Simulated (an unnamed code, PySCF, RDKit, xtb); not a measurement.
# Isomers of CH3CdFS, a sample narrowed down

Which of a sample of isomers of CH3CdFS is the most stable in the gas at 298.15 K, and what are its properties? The sample is small against all isomers, and the most stable one of this formula need not be in it. One structure proposed beforehand is put among the starts (marked given), to see whether the search confirms or beats it.

Plan: many cheap relaxations first (GFN2-xTB), then density-functional screening, relaxation at PBE0-D4/def2-SVP, vibrations and a final energy. The numbers are computed, not measured.

1 further run of the same task is left out (set aside as unsound or not needed).

## 1. Drawing up candidates

Isomers were drawn by moving bonds and hydrogen atoms under normal valences; this is a sample, not all of them. O–O, O–halogen and N–halogen bonds and N–N–N chains are not drawn. That gives 1 candidate.

```tsv
label	SMILES	spin
c212	C[S][Cd][F]	singlet
```

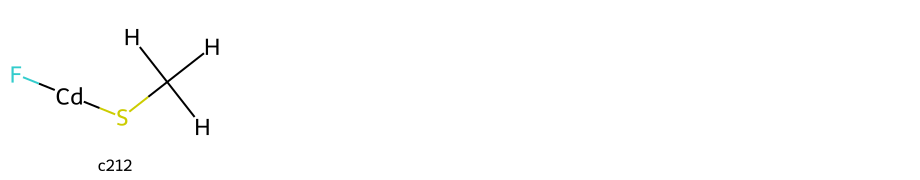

Structural formulas of the candidates.

Candidates are built by distance geometry, with a force field where one applies, in up to four conformers (letters a to d). 6 more come from a given structure, shaken or with two atoms exchanged.

## 2. Cheap relaxation of all starts

All 10 starts are relaxed the same way. One of them, c985 (given structure with two atoms exchanged), in full:

start.xyz

```xyz
7
c985
C      1.360320     0.773040     0.322540
Cd     1.502180    -1.577850     0.584870
F     -0.342670    -2.284530     0.262700
S     -0.382660     0.760130    -0.215710
H     -0.999590     0.278550     0.541910
H     -0.669000     1.801600    -0.322490
H     -0.468590     0.249060    -1.173820
```

On the command line:

```
$ xtb start.xyz --gfn 2 --opt
```

Output (excerpt; [...] marks lines left out):

```text
* xtb version 6.7.1
[...]
          :  # basis functions                  25          :
[...]
          :  # electrons                        22          :
[...]
          :  Hamiltonian                  GFN2-xTB          :
[...]
          :  net charge                          0          :
          :  unpaired electrons                  0          :
[...]
   *** convergence criteria satisfied after 15 iterations ***
[...]
   *** GEOMETRY OPTIMIZATION CONVERGED AFTER 19 ITERATIONS ***
[...]
   *** convergence criteria satisfied after 3 iterations ***
[...]
         ::                     SUMMARY                     ::
         :::::::::::::::::::::::::::::::::::::::::::::::::::::
         :: total energy             -12.006723975964 Eh    ::
         :: gradient norm              0.000344613814 Eh/a0 ::
         :: HOMO-LUMO gap              1.909400456557 eV    ::
         ::.................................................::
         :: SCC energy               -12.050916932990 Eh    ::
         :: -> isotropic ES            0.077913689804 Eh    ::
         :: -> anisotropic ES          0.000253515939 Eh    ::
         :: -> anisotropic XC          0.004265307602 Eh    ::
         :: -> dispersion             -0.004429000041 Eh    ::
         :: repulsion energy           0.044192957026 Eh    ::
         :: add. restraining           0.000000000000 Eh    ::
         :: total charge              -0.000000000000 e     ::
         :::::::::::::::::::::::::::::::::::::::::::::::::::::
[...]
        11        2.0000           -0.3322601              -9.0413 (HOMO)
        12                         -0.2620909              -7.1319 (LUMO)
[...]
     #   Z          covCN         q      C6AA      α(0)
     1   6 C        1.815    -0.267    39.267    10.125
     2  48 Cd       1.864     0.313   194.791    26.789
     3   9 F        0.891    -0.512    15.010     4.577
     4  16 S        4.596     0.155   134.901    19.548
     5   1 H        0.912     0.106     1.734     2.060
     6   1 H        0.919     0.100     1.790     2.093
     7   1 H        0.912     0.106     1.737     2.061
[...]
     #   Z sym  total        # sym  WBO       # sym  WBO       # sym  WBO
 ---------------------------------------------------------------------------
     1   6 C    2.997 --     4 S    1.481     2 Cd   1.039     5 H    0.171
                             7 H    0.171     3 F    0.107
     2  48 Cd   1.657 --     1 C    1.039     3 F    0.421     4 S    0.147
     3   9 F    0.886 --     2 Cd   0.421     4 S    0.312     1 C    0.107
     4  16 S    4.305 --     1 C    1.481     6 H    0.876     7 H    0.745
                             5 H    0.745     3 F    0.312     2 Cd   0.147
     5   1 H    0.989 --     4 S    0.745     1 C    0.171
     6   1 H    0.990 --     4 S    0.876
     7   1 H    0.989 --     4 S    0.745     1 C    0.171
 ---------------------------------------------------------------------------
[...]
molecular dipole:
                 x           y           z       tot (Debye)
 q only:        0.194       1.068      -0.097
   full:       -0.073       0.237      -0.054       0.646
molecular quadrupole (traceless):
[...]
          | TOTAL ENERGY              -12.006723975964 Eh   |
          | GRADIENT NORM               0.000344613814 Eh/α |
          | HOMO-LUMO GAP               1.909400456557 eV   |
           -------------------------------------------------
[...]
```

## 3. What the search left

10 of the 10 relaxations converged; 4 ended on a minimum already found. 6 distinct structures remain:

```tsv
label	start	SMILES after	spin	energy (kcal/mol)
c500	altered	C[S][Cd][F]	singlet	0.0
c212d	drawn	C[S][Cd][F]	singlet	4.3
c212c	drawn	C[S][Cd][F]	singlet	4.7
c106	altered	[F][Cd][H][CH2][S] ‡	singlet	43.4
c934	altered	[CH3][Cd][S][F] ‡	singlet	43.8
c985	altered	[F][Cd][C][SH3] ‡	singlet	165.9
```

‡ marks the bonded skeleton alone, with all bonds drawn single: no Lewis structure was assigned that passes a check against the bond lengths.

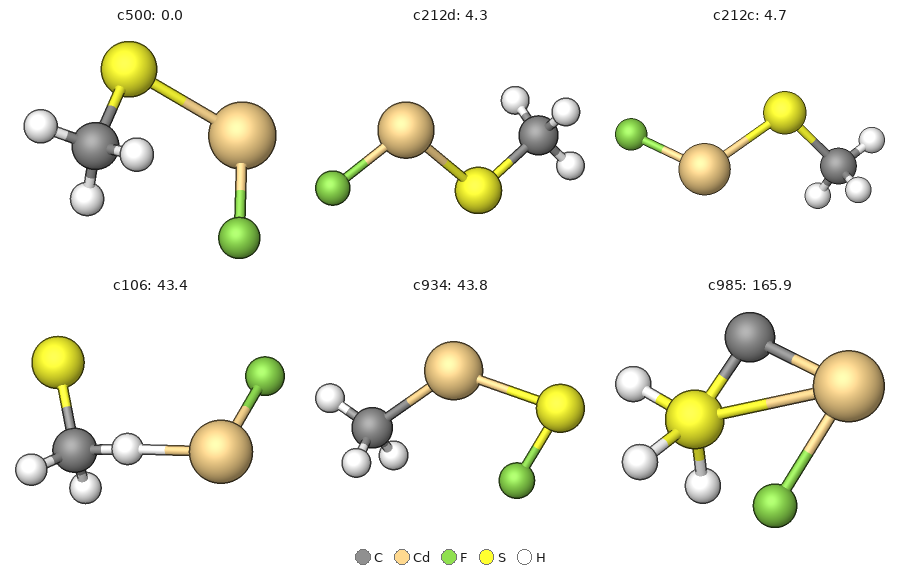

The 6 lowest minima that did not fall apart, with their GFN2-xTB energies in kcal/mol.

## 4. Screening with a density functional

A choice of the minima (the low ones first, few conformers of a pattern, up to a cap) and the lowest that fell apart get a single point at r2SCAN-D4/def2-SVP on the tight-binding geometry, and one at HF/STO-3G for comparison. The lowest singlets are also tried as triplets at the same geometry (label ending in t). Within 30 kcal/mol but not screened, among others: c212c. The first, c500:

input.yaml

```yaml
crystal:
  periodic: [false, false, false]
  atoms:
    - symbol: C
      position_ang: [-0.361383, 0.854217, 0.205737]
    - symbol: Cd
      position_ang: [1.428254, -1.669302, 0.489959]
    - symbol: F
      position_ang: [-0.443683, -2.214629, 0.032178]
    - symbol: S
      position_ang: [1.419374, 0.700600, 0.569922]
    - symbol: H
      position_ang: [-0.941687, 0.385703, 1.000004]
    - symbol: H
      position_ang: [-0.567988, 1.919439, 0.172354]
    - symbol: H
      position_ang: [-0.581842, 0.399941, -0.759709]
basis:
  gaussian:
    orbitals: def2-SVP
total_charge: 0
hamiltonian:
  xc: {name: r2SCAN}
  dispersion: d4
scf:
  lower_state_search: "off"
output: {orbitals: {seedname: orbitals}}
```

On the command line:

```
$ dft run input.yaml --threads 2 --pin off --max-ram 5220MiB --events-out events.jsonl --progress --plain --runs-dir runs
```

Output (excerpt; [...] marks lines left out):

```text
Warning: RAYON_NUM_THREADS=2 ignored (pool sized by the plan → 2); use --threads N
Functional definition: r2SCAN
  name "r2SCAN"
[...]
993 factors; their error is unknown
[...]
mean field -19194.95250843 eV, -705.4014938785 hartree, gradient 5.5e-6 eV, S^2 0.000000; 0 other end points of the search recorded, 0 dependent functions left out
reference -19194.95252078 eV, -705.4014943327 hartree; 27, 27 occupied and 65, 65 virtual orbitals, 993 factors
Total energy: -19194.98829404 eV, -705.4028089754 hartree
Checks for a lower state left out: stability, starts, cluster_reference, orbital_swaps, neighbouring_geometries, increment
```

It took 0.9 s on 2 threads of Intel Xeon 6975P-C (Granite Rapids), shared host.

Relative energies in kcal/mol, each column from its lowest structure that stays in one piece:

```tsv
label	SMILES	spin	GFN2-xTB	HF/STO-3G	r2SCAN-D4/def2-SVP
c212d	C[S][Cd][F]	singlet	4.3	0.0	0.0
c500	C[S][Cd][F]	singlet	0.0	4.0	0.0
c934	[CH3][Cd][S][F] ‡	singlet	43.8	14.4	27.7
c212dt	C[S][Cd][F]	triplet	–	–	45.2
c106	[F][Cd][H][CH2][S] ‡	singlet	43.4	135.1	57.7
c934t	[CH3][Cd][S][F] ‡	triplet	–	–	79.3
```

‡ marks the bonded skeleton alone, with all bonds drawn single: no Lewis structure was assigned that passes a check against the bond lengths.

Measured from c212d, GFN2-xTB misplaces c106 by 19 kcal/mol against r2SCAN-D4/def2-SVP, so minima dropped on its energies alone could hide the lowest isomer.

## 5. Refinement at PBE0-D4/def2-SVP

3 candidates are relaxed at PBE0-D4/def2-SVP (chosen among the lowest in one piece). The first, c500:

input.yaml: that of step 4 with these lines changed.

```diff
@@ -20,5 +20,4 @@
     orbitals: def2-SVP
-total_charge: 0
 hamiltonian:
-  xc: {name: r2SCAN}
+  xc: {name: PBE0}
   dispersion: d4
@@ -26,2 +25,3 @@
   lower_state_search: "off"
-output: {orbitals: {seedname: orbitals}}
+relax:
+  f_tol: 0.003
```

On the command line:

```
$ dft run input.yaml --threads 2 --pin off --max-ram 5220MiB --events-out events.jsonl --progress --plain --runs-dir runs
```

Output (excerpt; [...] marks lines left out):

```text
Warning: RAYON_NUM_THREADS=2 ignored (pool sized by the plan → 2); use --threads N
[...]
Functional definition: PBE0
  name "PBE0"
[...]
984 factors; integrals over basis functions are off by at most 3.6e-4 eV
[...]
mean field -19187.99471858 eV, -705.1457998179 hartree, gradient 2.7e-6 eV, S^2 0.000000; 0 other end points of the search recorded, 0 dependent functions left out
[...]
reference -19187.99474900 eV, -705.1458009358 hartree; 27, 27 occupied and 65, 65 virtual orbitals, 984 factors
relax step   1: F+E_penalty+E_count = -19188.12876149 eV  Δ(F+E_penalty+E_count) = +0.000e0 eV  max|allowed force component| = 8.694e-1 eV/Å  Δτ_max = 0.0000 Å  (17 SCF iters, accepted)
[...]
relax step   4: F+E_penalty+E_count = -19188.68099236 eV  Δ(F+E_penalty+E_count) = -1.576e-1 eV  max|allowed force component| = 6.633e-1 eV/Å  Δτ_max = 0.1928 Å  (20 SCF iters, accepted)
[...]
relax step  14: F+E_penalty+E_count = -19189.16012073 eV  Δ(F+E_penalty+E_count) = -1.746e-5 eV  max|allowed force component| = 2.259e-3 eV/Å  Δτ_max = 0.0036 Å  (14 SCF iters, accepted)
Total energy: -19189.16015441 eV, -705.1886287948 hartree
Atom 0 at    -0.386421     1.218099     0.216344 Å, force    -0.002259     0.000938    -0.000518 eV/Å
Atom 1 at     0.788413    -1.816351     0.326592 Å, force    -0.000450    -0.002224     0.000099 eV/Å
Atom 2 at     0.431556    -3.711518     0.177708 Å, force    -0.000210     0.000003    -0.000065 eV/Å
Atom 3 at     1.248430     0.455839     0.511335 Å, force     0.001818     0.001910     0.000281 eV/Å
Atom 4 at    -1.126337     0.929225     0.975174 Å, force     0.000564    -0.000469     0.000128 eV/Å
Atom 5 at    -0.227745     2.303359     0.289719 Å, force     0.000075    -0.000205     0.000118 eV/Å
Atom 6 at    -0.776851     0.997316    -0.786428 Å, force     0.000463     0.000047    -0.000043 eV/Å
Dipole moment:    -0.216267     0.442548    -0.025044 e Å
Checks for a lower state left out: stability, starts, cluster_reference, orbital_swaps, neighbouring_geometries, increment
```

Wall time 16 s (2 threads of Intel Xeon 6975P-C (Granite Rapids), shared host).

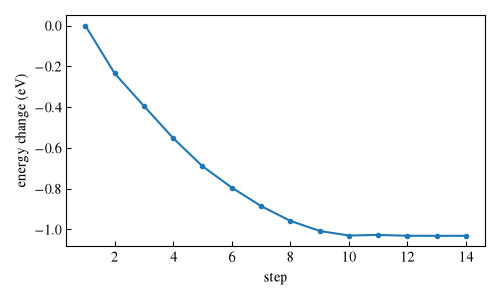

Energy along the run, all evaluated steps.

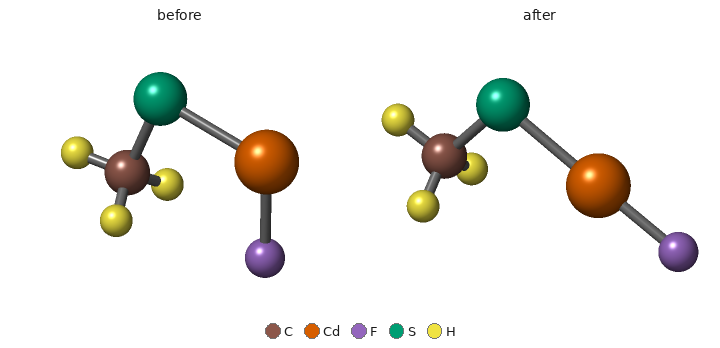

Before and after, at one scale.

After the run. Bond lengths: Cd2–F3 1.934 Å, C1–S4 1.828 Å, Cd2–S4 2.326 Å, C1–H5 1.099 Å, C1–H6 1.099 Å, C1–H7 1.099 Å. Angles: F3–Cd2–S4 179.2°, C1–S4–Cd2 102.6°, S4–C1–H5 112.4°, S4–C1–H6 105.8°, S4–C1–H7 112.4°, H5–C1–H6 108.1°, H5–C1–H7 109.8°, H6–C1–H7 108.1°.

## 6. After refinement

```tsv
label	spin	r2SCAN-D4/def2-SVP (kcal/mol)	PBE0-D4/def2-SVP, relaxed (kcal/mol)	time	note
c212d	singlet	0.0	0.0	13 s	same minimum as c500
c500	singlet	0.0	0.0	16 s	
c934	singlet	27.7	37.9	12 s
```

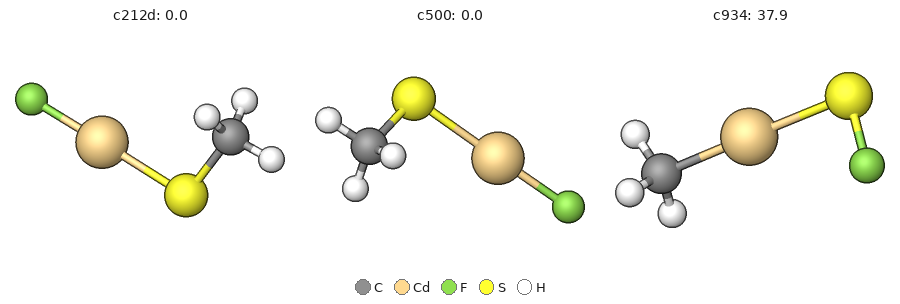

The relaxed structures, with energies at PBE0-D4/def2-SVP in kcal/mol.

## 7. Vibrations and thermal terms

The lowest few in one piece go on as finalists. Harmonic vibrations at PBE0-D4/def2-SVP test each finalist and give the zero-point energy and the thermal terms. The first, c500:

input.yaml

```yaml
crystal:
  periodic: [false, false, false]
  atoms:
    - {symbol: C, position_ang: [-0.386421, 1.218099, 0.216344]}
    - {symbol: Cd, position_ang: [0.788413, -1.816351, 0.326592]}
    - {symbol: F, position_ang: [0.431556, -3.711518, 0.177708]}
    - {symbol: S, position_ang: [1.248430, 0.455839, 0.511335]}
    - {symbol: H, position_ang: [-1.126337, 0.929225, 0.975174]}
    - {symbol: H, position_ang: [-0.227745, 2.303359, 0.289719]}
    - {symbol: H, position_ang: [-0.776851, 0.997316, -0.786428]}
basis:
  gaussian:
    orbitals: def2-SVP
hamiltonian:
  xc: {name: PBE0}
  dispersion: d4
scf:
  lower_state_search: "off"
phonons: {}
```

On the command line:

```
$ dft run input.yaml --threads 2 --pin off --max-ram 5220MiB --events-out events.jsonl --progress --plain --runs-dir runs
```

Output (excerpt; [...] marks lines left out):

```text
Warning: RAYON_NUM_THREADS=2 ignored (pool sized by the plan → 2); use --threads N
[... 2 set-up lines as earlier in the session ...]
[...]
982 factors; integrals over basis functions are off by at most 3.9e-4 eV
[...]
mean field -19189.03979741 eV, -705.1842057565 hartree, gradient 2.4e-6 eV, S^2 0.000000; 0 other end points of the search recorded, 0 dependent functions left out
[...]
reference -19189.03983100 eV, -705.1842069910 hartree; 27, 27 occupied and 65, 65 virtual orbitals, 982 factors
[...]
982 factors; integrals over basis functions are off by at most 3.9e-4 eV
mean field -19189.03965470 eV, -705.1842005119 hartree, gradient 1.4e-6 eV, S^2 0.000000; 0 other end points of the search recorded, 0 dependent functions left out
[...]
reference -19189.03968829 eV, -705.1842017463 hartree; 27, 27 occupied and 65, 65 virtual orbitals, 982 factors
[...]
982 factors; integrals over basis functions are off by at most 3.9e-4 eV
[...]
Total energy: -19189.16017543 eV, -705.1886295672 hartree
Atom 0 at    -0.386421     1.218099     0.216344 Å, force    -0.002042     0.000780    -0.000489 eV/Å
Atom 1 at     0.788413    -1.816351     0.326592 Å, force    -0.000426    -0.002117     0.000084 eV/Å
Atom 2 at     0.431556    -3.711518     0.177708 Å, force    -0.000207     0.000012    -0.000052 eV/Å
Atom 3 at     1.248430     0.455839     0.511335 Å, force     0.001712     0.001886     0.000263 eV/Å
Atom 4 at    -1.126337     0.929225     0.975174 Å, force     0.000490    -0.000422     0.000106 eV/Å
Atom 5 at    -0.227745     2.303359     0.289719 Å, force     0.000069    -0.000218     0.000118 eV/Å
Atom 6 at    -0.776851     0.997316    -0.786428 Å, force     0.000405     0.000079    -0.000030 eV/Å
Dipole moment:    -0.216267     0.442551    -0.025044 e Å
Vibrations: 88.93 106.17 141.37 179.11 356.29 620.24 722.33 958.15 971.38 1336.86 1451.97 1455.59 3068.59 3179.30 3182.16 cm⁻¹, zero-point energy 1.104603 eV
Checks for a lower state left out: stability, starts, cluster_reference, orbital_swaps, neighbouring_geometries, increment
```

Wall time 37 s (2 threads of Intel Xeon 6975P-C (Granite Rapids), shared host).

## 8. Thermal terms of the finalists

At 298.15 K and 1 atm, ideal gas, rigid rotor and harmonic oscillator:

```tsv
label	SMILES	spin	point group	lowest mode (cm⁻¹)	zero-point (kcal/mol)	G − E (kcal/mol)
c500	C[S][Cd][F]	singlet	Cs	89	25.5	5.4
c934	[CH3][Cd][S][F] ‡	singlet	C1	13i	24.1	4.2
```

‡ marks the bonded skeleton alone, with all bonds drawn single: no Lewis structure was assigned that passes a check against the bond lengths.

c934 keeps an imaginary mode, a small one that points to a nearly free motion; the harmonic terms are rough for it.

## 9. Last filter: a higher level

Each finalist gets a single point at CCSD(T)/def2-SVP + MP2/def2-TZVPP - MP2/def2-SVP.

c500, CCSD(T)/def2-SVP:

input.yaml

```yaml
crystal:
  periodic: [false, false, false]
  atoms:
    - symbol: C
      position_ang: [-0.386421, 1.218099, 0.216344]
    - symbol: Cd
      position_ang: [0.788413, -1.816351, 0.326592]
    - symbol: F
      position_ang: [0.431556, -3.711518, 0.177708]
    - symbol: S
      position_ang: [1.248430, 0.455839, 0.511335]
    - symbol: H
      position_ang: [-1.126337, 0.929225, 0.975174]
    - symbol: H
      position_ang: [-0.227745, 2.303359, 0.289719]
    - symbol: H
      position_ang: [-0.776851, 0.997316, -0.786428]
basis:
  gaussian: {orbitals: def2-SVP}
magnetization: {spin_polarized: false}
correlation: {method: ccsd_t, frozen_orbitals: {Cd: 0, C: 1, F: 1, S: 5, H: 0}}
```

On the command line:

```
$ dft run input.yaml --threads 2 --pin off --max-ram 5220MiB --events-out events.jsonl --progress --plain --runs-dir runs
```

Output (excerpt; [...] marks lines left out):

```text
Warning: RAYON_NUM_THREADS=2 ignored (pool sized by the plan → 2); use --threads N
Functional definition: HF
  name "HF"
[...]
919 factors; integrals over basis functions are off by at most 1.1e-3 eV
[...]
mean field -19135.29614308 eV, -703.2091628887 hartree, gradient 4.0e-6 eV, S^2 0.000000; 0 other end points of the search recorded, 0 dependent functions left out
7 core orbitals not correlated: weight in the atoms' cores, before any rotation towards them, 1.000 or more for the frozen orbitals, at most 0.000 for the correlated occupied ones
reference -19135.29614308 eV, -703.2091628887 hartree; 20, 20 occupied and 65, 65 virtual orbitals, 919 factors
second order -22.60848890 eV of doubles, -0.00000000 eV of singles
cycle   1  -22.37714007 eV  change    2.3e-1 eV  update   1.2e-1
[...]
cycle  11  -23.00412003 eV  change    1.9e-5 eV  update   9.6e-6
perturbative correction -0.56009340 eV, -0.0205830526 hartree
Total energy: -19158.86035650 eV, -704.0751317596 hartree
```

Run time: 5.4 s. Hardware: 2 threads of Intel Xeon 6975P-C (Granite Rapids), shared host.

## 10. c500 at MP2/def2-TZVPP

input.yaml

```yaml
crystal:
  periodic: [false, false, false]
  atoms:
    - {symbol: C, position_ang: [-0.386421, 1.218099, 0.216344]}
    - {symbol: Cd, position_ang: [0.788413, -1.816351, 0.326592]}
    - {symbol: F, position_ang: [0.431556, -3.711518, 0.177708]}
    - {symbol: S, position_ang: [1.248430, 0.455839, 0.511335]}
    - {symbol: H, position_ang: [-1.126337, 0.929225, 0.975174]}
    - {symbol: H, position_ang: [-0.227745, 2.303359, 0.289719]}
    - {symbol: H, position_ang: [-0.776851, 0.997316, -0.786428]}
basis:
  gaussian:
    orbitals: def2-TZVPP
correlation:
  method: mp2
  frozen_orbitals: {Cd: 0, C: 1, F: 1, S: 5, H: 0}
```

On the command line:

```
$ dft run input.yaml --threads 2 --pin off --max-ram 5220MiB --events-out events.jsonl --progress --plain --runs-dir runs
```

Output:

```text
Warning: RAYON_NUM_THREADS=2 ignored (pool sized by the plan → 2); use --threads N
[... 2 set-up lines as earlier in the session ...]
  exchange = exact_x
  correlation = 0
1254 factors; integrals over basis functions are off by at most 1.2e-3 eV
mean field evaluation 1: about -19141.2517 eV, gradient 4.0e1 eV
mean field evaluation 2: about -19141.5902 eV, gradient 4.0e1 eV
mean field evaluation 4: about -19144.7881 eV, gradient 3.0e0 eV
mean field evaluation 8: about -19144.8421 eV, gradient 3.1e-1 eV
mean field evaluation 16: about -19144.8428 eV, gradient 1.9e-6 eV
mean field -19144.84283544 eV, -703.5599973619 hartree, gradient 1.9e-6 eV, S^2 0.000000; 0 other end points of the search recorded, 0 dependent functions left out
7 core orbitals not correlated: weight in the atoms' cores, before any rotation towards them, 1.000 or more for the frozen orbitals, at most 0.000 for the correlated occupied ones
reference -19144.84283544 eV, -703.5599973619 hartree; 20, 20 occupied and 175, 175 virtual orbitals, 1254 factors
second order -35.79900377 eV of doubles, -0.00000000 eV of singles
Total energy: -19180.64183921 eV, -704.8755864849 hartree
```

Wall time 2.1 s (2 threads of Intel Xeon 6975P-C (Granite Rapids), shared host).

## 11. c934 at CCSD(T)/def2-SVP

input.yaml

```yaml
crystal:
  periodic: [false, false, false]
  atoms:
    - symbol: C
      position_ang: [-0.668029, 1.249717, -0.348194]
    - symbol: Cd
      position_ang: [0.581725, -0.351475, 0.201443]
    - symbol: F
      position_ang: [0.777613, -3.330136, 0.662495]
    - symbol: S
      position_ang: [1.980624, -2.182218, 0.821912]
    - symbol: H
      position_ang: [-1.563375, 1.266810, 0.289731]
    - symbol: H
      position_ang: [-0.130289, 2.201737, -0.229604]
    - symbol: H
      position_ang: [-0.978279, 1.145565, -1.397781]
basis:
  gaussian:
    orbitals: def2-SVP
correlation:
  method: ccsd_t
  frozen_orbitals: {Cd: 0, C: 1, F: 1, S: 5, H: 0}
```

On the command line:

```
$ dft run input.yaml --threads 2 --pin off --max-ram 5220MiB --events-out events.jsonl --progress --plain --runs-dir runs
```

Output (excerpt; [...] marks lines left out):

```text
Warning: RAYON_NUM_THREADS=2 ignored (pool sized by the plan → 2); use --threads N
[... 2 set-up lines as earlier in the session ...]
[...]
918 factors; integrals over basis functions are off by at most 1.2e-3 eV
[...]
mean field -19133.46329764 eV, -703.1418070611 hartree, gradient 2.3e-6 eV, S^2 0.000000; 1 other end points of the search recorded, 0 dependent functions left out
7 core orbitals not correlated: weight in the atoms' cores, before any rotation towards them, 1.000 or more for the frozen orbitals, at most 0.000 for the correlated occupied ones
reference -19133.46329764 eV, -703.1418070611 hartree; 20, 20 occupied and 65, 65 virtual orbitals, 918 factors
second order -22.70738313 eV of doubles, -0.00000000 eV of singles
cycle   1  -22.50897059 eV  change    2.0e-1 eV  update   1.1e-1
[...]
cycle   9  -23.14667360 eV  change   -5.7e-6 eV  update   4.7e-5
perturbative correction -0.58172577 eV, -0.0213780278 hartree
Total energy: -19157.19169702 eV, -704.0138096544 hartree
```

It took 4.8 s on 2 threads of Intel Xeon 6975P-C (Granite Rapids), shared host.

(Part 1 of 2 ends here.)
